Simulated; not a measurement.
## Single-point calculation of La

System: La (1 atom in the cell).
Method: DFT, PBEsol, PAW with the program's default frozen-core files, scalar-relativistic, no spin polarisation.

Its volume is 0.50 times that of the source entry. It belongs to a series of runs on one base structure; here: volume scaled by 0.499, to set the pressure. Figures and captions count atoms from 1; the log counts them from 0 in places.

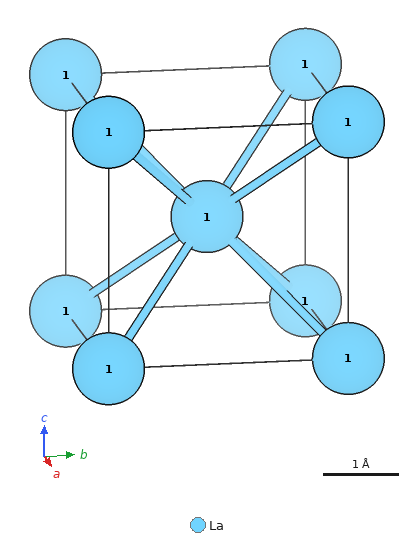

**Figure 1.** The structure (ball-and-stick view of the cell 2 times as large as that of the calculation, set on its symmetry axes, seen slightly off an axis; atoms are numbered from 1 in the order of the input). An atom can appear more than once, as a periodic image.

The input
```yaml
crystal:
  lattice:
    - [-1.6328046686, 1.6328046686, 1.6328046686]
    - [1.6328046686, -1.6328046686, 1.6328046686]
    - [1.6328046686, 1.6328046686, -1.6328046686]
  atoms:
    - { symbol: La, position: [0.0, 0.0, 0.0] }
kpoints:
  mp_grid: { grid: [17, 17, 17] }
scf:
  occupations: { method: fermi_dirac, width: 0.1 }
hamiltonian:
  xc: pbesol
  pseudopotentials: { kind: paw }
output:
  forces: true
  stress: true
  eigenvalues: true
```

Launch command:
```bash
dft run input.yaml --threads 1 --pin off --max-ram 3584MiB --backend cpu --events-out ev --progress --plain --runs-dir out
```

Log
```
Engine: dft, aarch64-unknown-linux-gnu
Pseudopotentials: kind: paw
Pseudopotential: La, paw, valence charge 11, recommended cutoff 420 eV (normal), La.paw
Functional definition: PBEsol
  exchange = pbesol_x
  correlation = pbesol_c
Crystal: 1 atoms, lattice volume = 17.413 Å³
Basis set: ecut = 420 eV, 321 PW (Γ), exchange–correlation on 40×40×40 points (8 copies of the dense FFT grid, shifted against one another)
Bands: 10, of which v1, the nominal top of the filled ones, is band 6 counted from 1 (5 counted from 0)
Symmetry: 48 space group operations
Space group: Im-3m (ITA 229), of the structure as read, at distance tolerance 2.6e-5 Å
k-points: 165 of 4913
Non-local potential: La, projectors of the file, l = 0: 3, l = 1: 2, l = 2: 2, l = 3: 3
PAW form: soft (Blöchl's): semilocal exchange-correlation on the pseudo side does not see the compensation charge
PAW frozen core: La, regenerated for the run's functional, and the local potential with it (the file was generated under x = pbe(κ = 0.804, μ = 0.2195149727645171), c = pbe(β = 0.06672455060314922))
PAW one-centre angular grid: La, 590 points (default); XC on 64 Gauss nodes
Initial density: superposition of atomic densities (neutral atoms: chi_scale 0, normalization atom), corrected by the library's trained network
Initial wavefunctions: pseudopotential atomic-orbital guess
Functional: x = pbesol(κ = 0.804, μ = 0.12345679012345678), c = pbesol(β = 0.046)
SCF iter   1: F=—  HF=-6159.356622 eV  |F-HF|=—  |Δ(HF+E_count)|=         —  Δρ=4.31e-2  dr2=3.33e-1  ethr=1.77e-3  ⟨swp⟩=4.8  Hψ=8877  notcnv=0
preconditioner: auto → none  [metal: Δε(μ)=0.037 eV  Ē_g=14.176 eV  σ=0.100 eV  W_gap=0.09  n_scr=0 (ndim 8)  ℏωp=26.7 eV  f_vac=0.000  D(μ)=1.08/eV (n_scr^D=12)]
SCF iter   2: F=—  HF=-6159.206368 eV  |F-HF|=—  |Δ(HF+E_count)|=   1.50e-1  Δρ=5.82e-3  dr2=2.86e-3  ethr=1.77e-3  ⟨swp⟩=3.0  Hψ=4870  notcnv=0  defer=6
SCF iter   3: F=—  HF=-6159.204835 eV  |F-HF|=—  |Δ(HF+E_count)|=   1.53e-3  Δρ=2.25e-3  dr2=2.48e-4  ethr=2.60e-5  ⟨swp⟩=2.1  Hψ=3031  notcnv=0  defer=6
SCF iter   4: F=—  HF=-6159.204709 eV  |F-HF|=—  |Δ(HF+E_count)|=   1.26e-4  Δρ=2.34e-4  dr2=4.09e-6  ethr=2.25e-6  ⟨swp⟩=2.3  Hψ=2715  notcnv=0  defer=6
SCF iter   5: F=—  HF=-6159.204704 eV  |F-HF|=—  |Δ(HF+E_count)|=   5.56e-6  Δρ=2.77e-5  dr2=9.94e-8  ethr=3.71e-8  ⟨swp⟩=2.0  Hψ=2593  notcnv=0  defer=6
SCF iter   6: F=-6159.204704 eV  HF=-6159.204704 eV  |F-HF|=3.64e-11  |Δ(HF+E_count)|=   2.44e-8  Δρ=1.41e-6  dr2=1.44e-10  ethr=9.03e-10  ⟨swp⟩=3.5  Hψ=6946  notcnv=0
SCF 1 converged in 6 iterations: F = -6159.204704 eV  dr2 = 1.44e-10
  greatest PAW one-centre occupation: 0.964 electrons in one spin orbital (limit 2), on the La atom at site 0 (counted from 0), in its partial waves of l = 0
```

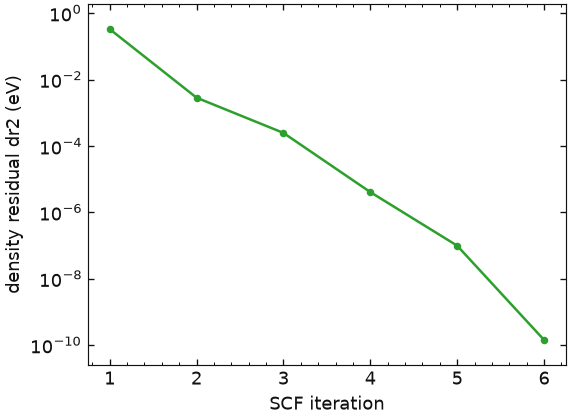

**Figure 2.** Convergence of the self-consistent field: density residual dr2 against the SCF iteration. The residual falls at every step.

```
SCF converged after 6 iterations
Free energy (F): -6159.204704 eV
Harris-Foulkes:  -6159.204704 eV  (|F-HF|=3.64e-11)
Internal energy: -6159.165317 eV  (E = F + TS)
E sigma→0 (E₀):  -6159.185010 eV
Entropy (-TS):   -0.039387 eV (-39.387 meV/atom)
Fermi energy:    24.395632 eV
--- Per-component energies (eV) ---
  E_band       = 105.644909
  E_kinetic    = 216.594549
  E_local      = -67.445795  (includes V_loc(G=0)·N_el)
  E_nonlocal   = 98.992854
  E_hartree    = 40.980445
  E_xc         = -147.155834
  E_vxc        = -159.087378  (∫ρ·V_xc dr)
  E_paw        = -5330.449423  (= ΣΔE_a)
  E_vpaw       = -65.370100  (= ΣTr[D̂ρ^β])
  E_aug_tail   = -0.000000  (compensation charges beyond the density's cutoff)
  E_ewald      = -970.851623
  E_core_change = 0.169509  (= ΣΔE_core)
  E_smearing   = -0.039387  (= −TS)
  E_closure    = 0.000000  (closes the sum)
  Σ components = -6159.204704   (vs F -6159.204704, Δ=0.00e0)
--- Forces (eV/Å), atoms counted from 1 ---
  atom   1  La    -0.00000000     0.00000000    -0.00000000
  max |Σ_I F_I| component: 8.22e-33 eV/Å
--- Stress (GPa, compression-positive) ---
       74.532021       0.000000       0.000000
        0.000000      74.532021      -0.000000
       -0.000000       0.000000      74.532021
  P = ⅓ Tr σ = 74.5320 GPa (745.320 kbar)
--- Band table (eV; the first three rows and the last of 165) ---
  k-point 0: bands = ["-9.6474", "12.4009", "12.4009", "12.4009", "25.4745", "25.9647", "25.9647", "25.9647", "26.7167", "26.7167"]
  k-point 1: bands = ["-9.5829", "12.0248", "12.2824", "12.3860", "25.4865", "25.6298", "25.8322", "25.9463", "26.8410", "27.0086"]
  k-point 2: bands = ["-9.3926", "11.0333", "11.9594", "12.3426", "24.7288", "25.0722", "25.9102", "26.5096", "27.1267", "27.4436"]
  k-point 164: bands = ["-5.4166", "6.8718", "6.9376", "6.9376", "19.0755", "19.2193", "26.8465", "28.1286", "28.1286", "28.1430"]
```

Results in brief

| quantity | value |
| --- | --- |
| outcome | converged |
| space group (tolerance 0.01 Å) | Im-3m (229) |
| electrons treated | 11 |
| free energy | −6159.2047 eV |
| Fermi energy | 24.396 eV |
| pressure | 74.53 GPa |
| largest force (length of the vector) | under 0.001 eV/Å |
| hardware | 1 thread of Arm Neoverse V1, 24 GiB of memory available, shared host |
| wall time | 2.1 s |
| peak memory | 0.31 GiB |

The cell is under a pressure of 75 GPa at this level, so it is not at its equilibrium volume.
